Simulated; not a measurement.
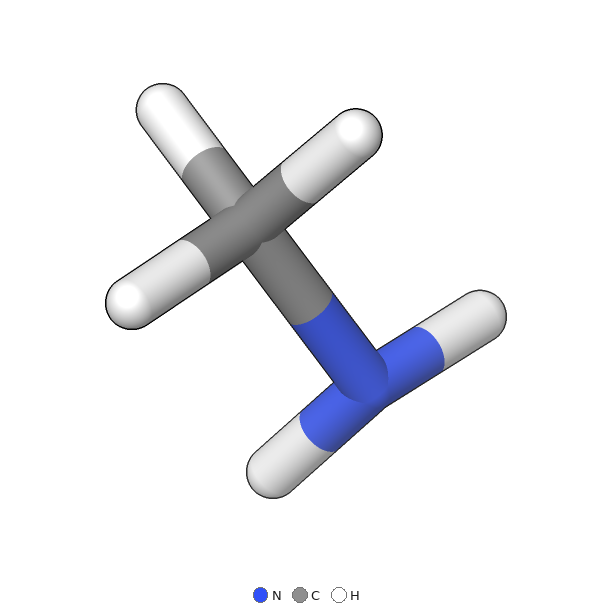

Stick drawing of a structure. Every bond is drawn as one stick, whatever its order.

Computed geometry: PBE0-D4/def2-TZVP optimisation.

> What is the molecular formula?

CH5N, 7 atoms: 1 carbon, 5 hydrogen and 1 nitrogen.

> How many sets of symmetry-equivalent atoms are there?

5: 1 N, 1 C, 2 H, 1 H, 2 H.

> How many bonds of each kind are drawn?

3 C–H, 2 N–H, 1 C–N. Sticks follow a distance rule.

> Give the symmetry (Schoenflies symbol).

Cs.

More results for the same structure follow; atom numbers are the same in all pictures, views and colours differ.

## Geometry

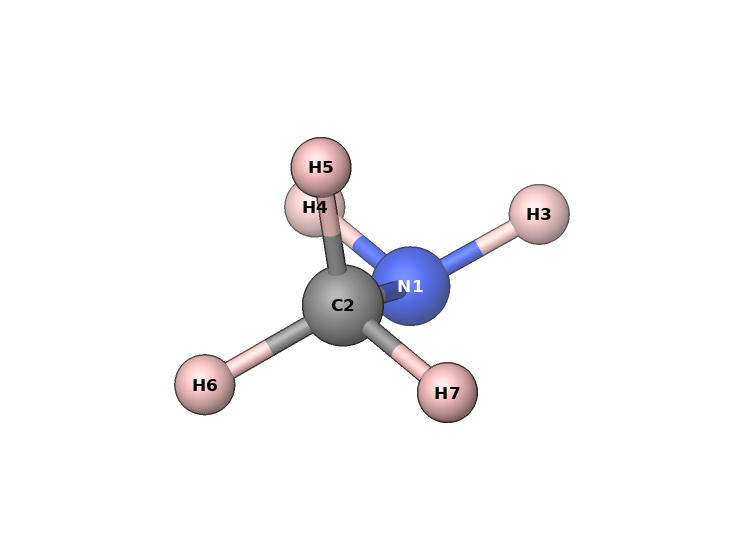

N1 lies behind C2. The molecule seen a little off the C2–N1 bond, C2 in front. Depth is shown by fading: the farther an atom, the more it takes the colour of the background.

> What is the torsion angle H5–C2–N1–H3? The sign is positive where the front bond must turn clockwise to cover the back bond.

59°, synclinal (gauche).

## Thermal motion

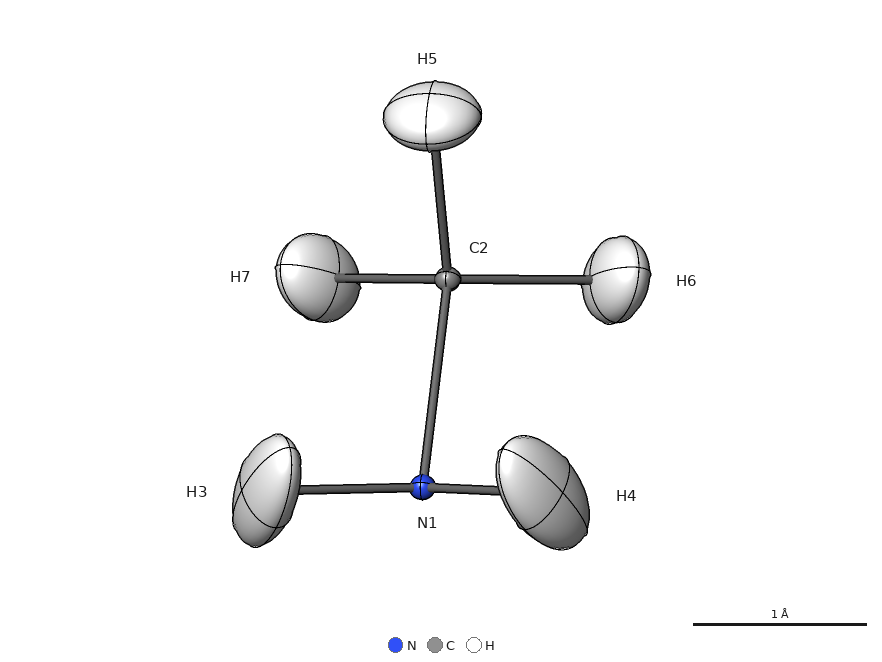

Displacement ellipsoids at the 50 % level, enlarged 1.5 times, from the internal vibrations of the free molecule (harmonic, no overall translation or rotation; no half-axis is drawn under 0.075 Å). Vibrations computed with RKS PBE0-D4/def2-TZVP. Temperature: 298 K.

Give the displacement parameters, one line for each set of equivalent atoms.

```csv
atom,U_eq (Å²),rms amplitudes (Å)
N1,0.00037,"0.015, 0.016, 0.025"
C2,0.00044,"0.017, 0.018, 0.027"
"H3, H4",0.0170,"0.067, 0.113, 0.184"
H5,0.0108,"0.073, 0.109, 0.123"
"H6, H7",0.0118,"0.072, 0.109, 0.136"
```

## Electronic properties

Properties computed with RKS PBE0-D4/def2-TZVPP.

> Give the LUMO energy (Kohn–Sham orbital) at this level.

1.16 eV.

> What is the dispersion correction?

−4.4 kJ/mol.

> Estimate the HOMO energy (Kohn–Sham orbital).

−6.79 eV.

## Dipole moment

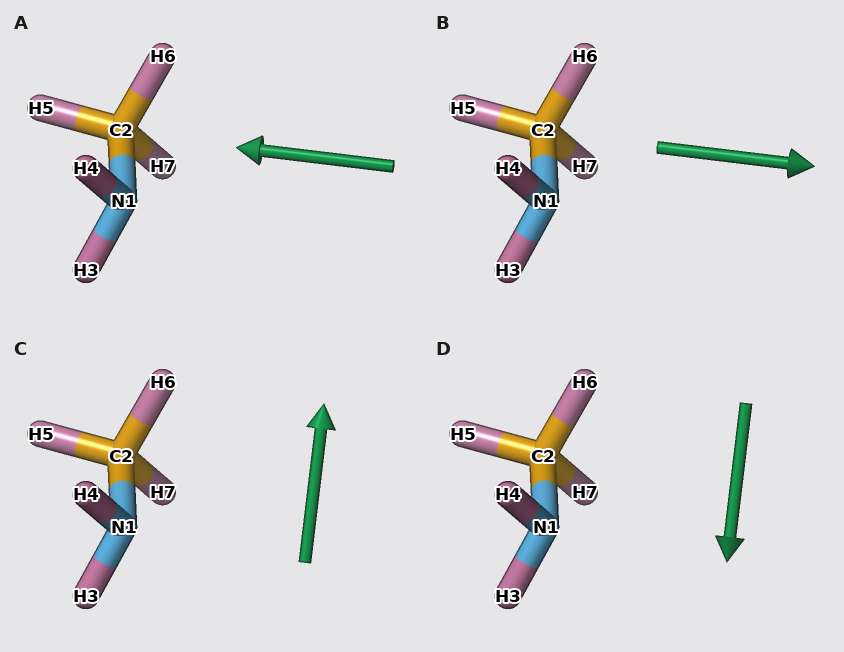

The same molecule four times, each with an arrow. Level of theory: RKS PBE0-D4/def2-TZVP.

> Which arrow points along the dipole moment, from the negative to the positive end?

A. The dipole moment is 1.35 D; it points from the side of N1, H6, H7 to the side of H5 (the outermost atoms at the two ends).

Wall time of the runs with 7 atoms in the input: PBE0-D4/def2-TZVPP, 0.55 s; PBE0-D4/def2-TZVP relaxation, 2.8 s; PBE0-D4/def2-TZVP vibrational analysis, 14 s. They ran on 4 threads (processor not recorded). The times give a sense of scale, and aren't a controlled comparison. The program was a development build.
